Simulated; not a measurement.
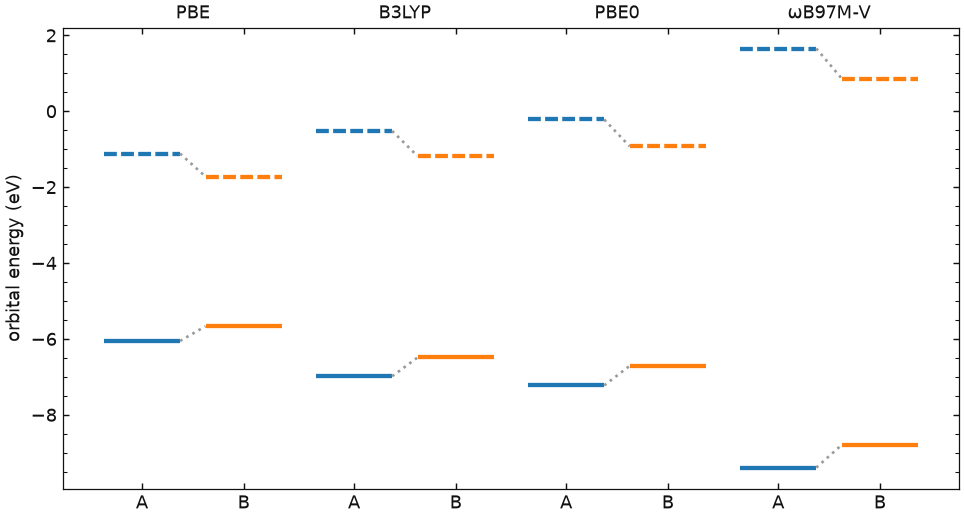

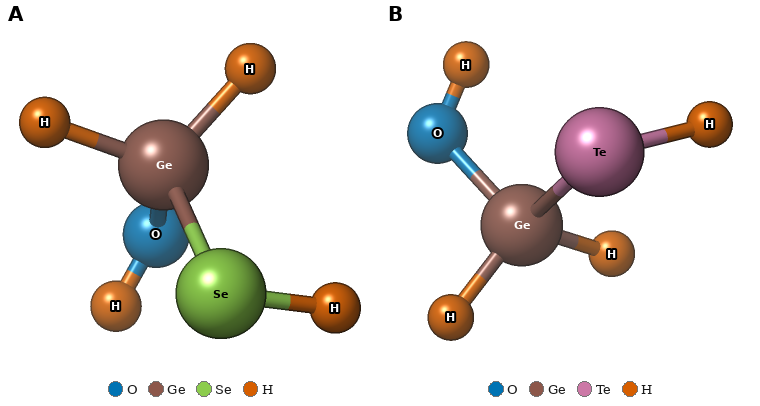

One change: A, GeH₄SeO (SMILES [OH][GeH2][SeH]), becomes B, GeH₄TeO (SMILES [OH][GeH2][TeH]). SeH on Ge is replaced by TeH. HOMO (solid) and LUMO (dashed) computed in def2-TZVPP at PBE0-D4/def2-TZVP geometries, both minima by their frequencies, gas phase. Empty levels above zero depend strongly on the basis.

What does the change do to HOMO and LUMO?

PBE: the HOMO rises by 0.39 eV, the LUMO falls by 0.61 eV, and the separation goes from 4.94 to 3.94 eV. B3LYP: the HOMO rises by 0.50 eV, the LUMO falls by 0.66 eV, and the separation goes from 6.47 to 5.31 eV. PBE0: the HOMO rises by 0.51 eV, the LUMO falls by 0.71 eV, and the separation goes from 7.01 to 5.79 eV. ωB97M-V: the HOMO rises by 0.60 eV, the LUMO falls by 0.79 eV, and the separation goes from 11.05 to 9.65 eV.

Do the functionals agree on the effect?

They agree on the direction for both levels; the HOMO shift lies between 0.39 and 0.60 eV and the LUMO shift between −0.79 and −0.61 eV, while the separations themselves differ by up to 6.1 eV between functionals.

Caveats: core potentials past krypton; spin-orbit coupling is left out, and with Te it can shift these values.
